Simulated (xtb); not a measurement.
Geometry relaxation of C3H10GeP (charge −1) (part 4 of 4)

The same run, continued: C3H10GeP, charge −1; GFN2-xTB (xtb 6.7.1). 

Geometry of the input (Å):
```
C  2.1728  -0.7133  -0.3618
C  0.6518  -0.5766  0.2193
C  -0.3080  -0.2613  -0.9085
Ge -2.2305  -0.2569  0.0762
P  -1.7145  1.7789  1.2694
H  2.9468  -0.9019  0.3569
H  2.4373  0.3126  -0.8554
H  2.2678  -1.4478  -1.1985
H  0.5443  -1.4876  0.6722
H  0.7747  0.2464  1.0194
H  -0.2838  -0.9773  -1.6179
H  -0.2057  0.6494  -1.3722
H  -2.9228  0.6185  -1.0884
H  -1.4590  1.0667  2.4899
H  -3.0280  1.9102  1.5848
```

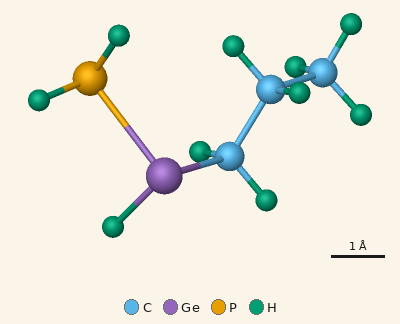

The geometry at step 12 of the log (ball-and-stick view, seen at a tilt).

**Trajectory as extended XYZ, continued**
```
15
Properties=species:S:1:pos:R:3 step=6 energy=-440.30972
C     2.1627   -0.6534   -0.4026
C     0.7540   -0.5646    0.1792
C    -0.3390   -0.2810   -0.8440
Ge   -2.1999   -0.2492    0.0679
P    -1.7292    1.7427    1.2875
H     2.8981   -0.8649    0.3750
H     2.4410    0.2853   -0.8866
H     2.2172   -1.4478   -1.1480
H     0.5243   -1.5060    0.6918
H     0.7364    0.2267    0.9383
H    -0.2936   -1.0538   -1.6263
H    -0.1468    0.6753   -1.3346
H    -2.8701    0.6631   -1.1433
H    -1.4632    1.0913    2.4784
H    -3.0486    1.8965    1.6523
15
Properties=species:S:1:pos:R:3 step=8 energy=-440.31297
C     2.1612   -0.6549   -0.4074
C     0.7516   -0.5641    0.1816
C    -0.3340   -0.2800   -0.8406
Ge   -2.1951   -0.2516    0.0679
P    -1.7339    1.7422    1.2880
H     2.8962   -0.8647    0.3723
H     2.4349    0.2823   -0.8910
H     2.2111   -1.4494   -1.1536
H     0.5264   -1.5038    0.6952
H     0.7326    0.2299    0.9357
H    -0.2980   -1.0463   -1.6218
H    -0.1338    0.6742   -1.3279
H    -2.8568    0.6557   -1.1482
H    -1.4666    1.0901    2.4810
H    -3.0526    1.9005    1.6542
15
Properties=species:S:1:pos:R:3 step=9 energy=-440.31396
C     2.1597   -0.6553   -0.4094
C     0.7509   -0.5632    0.1827
C    -0.3317   -0.2788   -0.8384
Ge   -2.1918   -0.2525    0.0673
P    -1.7363    1.7418    1.2889
H     2.8962   -0.8653    0.3693
H     2.4311    0.2810   -0.8937
H     2.2079   -1.4500   -1.1554
H     0.5269   -1.5039    0.6979
H     0.7310    0.2313    0.9350
H    -0.3005   -1.0448   -1.6207
H    -0.1264    0.6757   -1.3247
H    -2.8498    0.6515   -1.1506
H    -1.4688    1.0903    2.4816
H    -3.0553    1.9023    1.6556
15
Properties=species:S:1:pos:R:3 step=10 energy=-440.31457
C     2.1579   -0.6555   -0.4102
C     0.7506   -0.5629    0.1838
C    -0.3303   -0.2774   -0.8371
Ge   -2.1889   -0.2530    0.0664
P    -1.7379    1.7417    1.2897
H     2.8970   -0.8657    0.3659
H     2.4276    0.2807   -0.8959
H     2.2053   -1.4504   -1.1559
H     0.5270   -1.5047    0.7003
H     0.7301    0.2319    0.9354
H    -0.3024   -1.0449   -1.6207
H    -0.1205    0.6775   -1.3229
H    -2.8444    0.6483   -1.1522
H    -1.4707    1.0908    2.4817
H    -3.0572    1.9037    1.6571
15
Properties=species:S:1:pos:R:3 step=12 energy=-440.31512
C     2.1554   -0.6551   -0.4093
C     0.7501   -0.5647    0.1855
C    -0.3298   -0.2757   -0.8376
Ge   -2.1853   -0.2531    0.0650
P    -1.7386    1.7428    1.2902
H     2.8999   -0.8647    0.3613
H     2.4221    0.2823   -0.8975
H     2.2024   -1.4501   -1.1549
H     0.5263   -1.5068    0.7022
H     0.7299    0.2302    0.9385
H    -0.3037   -1.0458   -1.6217
H    -0.1153    0.6787   -1.3231
H    -2.8397    0.6451   -1.1529
H    -1.4727    1.0915    2.4811
H    -3.0577    1.9056    1.6586
15
Properties=species:S:1:pos:R:3 step=14 energy=-440.31533
C     2.1544   -0.6543   -0.4085
C     0.7495   -0.5670    0.1867
C    -0.3299   -0.2758   -0.8388
Ge   -2.1837   -0.2528    0.0648
P    -1.7382    1.7446    1.2899
H     2.9023   -0.8621    0.3600
H     2.4179    0.2838   -0.8966
H     2.2012   -1.4486   -1.1548
H     0.5250   -1.5092    0.7009
H     0.7298    0.2261    0.9418
H    -0.3030   -1.0454   -1.6219
H    -0.1141    0.6773   -1.3250
H    -2.8388    0.6439   -1.1526
H    -1.4724    1.0923    2.4808
H    -3.0568    1.9072    1.6586
15
Properties=species:S:1:pos:R:3 step=15 energy=-440.31540
C     2.1543   -0.6538   -0.4084
C     0.7493   -0.5678    0.1870
C    -0.3296   -0.2763   -0.8387
Ge   -2.1831   -0.2525    0.0652
P    -1.7380    1.7457    1.2897
H     2.9027   -0.8607    0.3599
H     2.4155    0.2847   -0.8960
H     2.2010   -1.4475   -1.1552
H     0.5241   -1.5110    0.6993
H     0.7295    0.2236    0.9432
H    -0.3021   -1.0455   -1.6215
H    -0.1133    0.6764   -1.3256
H    -2.8387    0.6436   -1.1526
H    -1.4715    1.0935    2.4807
H    -3.0567    1.9079    1.6584
15
Properties=species:S:1:pos:R:3 step=16 energy=-440.31544
C     2.1542   -0.6534   -0.4083
C     0.7491   -0.5687    0.1872
C    -0.3292   -0.2767   -0.8386
Ge   -2.1825   -0.2521    0.0656
P    -1.7380    1.7468    1.2895
H     2.9029   -0.8596    0.3598
H     2.4134    0.2858   -0.8955
H     2.2011   -1.4466   -1.1556
H     0.5233   -1.5129    0.6976
H     0.7291    0.2213    0.9448
H    -0.3013   -1.0461   -1.6211
H    -0.1126    0.6757   -1.3262
H    -2.8389    0.6435   -1.1526
H    -1.4707    1.0949    2.4805
H    -3.0568    1.9081    1.6583
15
Properties=species:S:1:pos:R:3 step=18 energy=-440.31548
C     2.1538   -0.6528   -0.4083
C     0.7489   -0.5704    0.1874
C    -0.3284   -0.2769   -0.8383
Ge   -2.1817   -0.2513    0.0663
P    -1.7382    1.7489    1.2892
H     2.9029   -0.8585    0.3594
H     2.4108    0.2876   -0.8948
H     2.2019   -1.4453   -1.1562
H     0.5224   -1.5159    0.6948
H     0.7282    0.2180    0.9470
H    -0.3004   -1.0474   -1.6205
H    -0.1109    0.6752   -1.3263
H    -2.8395    0.6432   -1.1527
H    -1.4693    1.0978    2.4800
H    -3.0572    1.9079    1.6585
```

**Results in brief**

```json
{"quantity": "outcome", "value": "converged"}
{"quantity": "electrons treated", "value": "32"}
{"quantity": "total energy", "value": "−16.181296 hartree"}
{"quantity": "dispersion energy", "value": "−0.012054 hartree"}
{"quantity": "basis functions", "value": "42"}
{"quantity": "HOMO", "value": "−4.27 eV"}
{"quantity": "LUMO", "value": "−0.53 eV"}
{"quantity": "hardware", "value": "1 thread of Intel Xeon @ 2.50GHz (Skylake/Cascade Lake), 189 GiB of memory available, shared host"}
{"quantity": "peak memory", "value": "0.07 GiB"}
```

Settings noted for this run: method = gfn2-xtb; task = optimise; x = {"model_hessian": "swart"}; opt_level = tight; partner = base.

Cost: the xtb run behind this (15 atoms in its input) took 0.44 s (wall time) on one thread of Intel Xeon at 2.5 GHz (Skylake/Cascade Lake). Command: `xtb mol.coord --gfn2 --input xtb.inp --opt tight -P 1 | tee xtb.out`. The machine was shared with other jobs, which can slow a run.
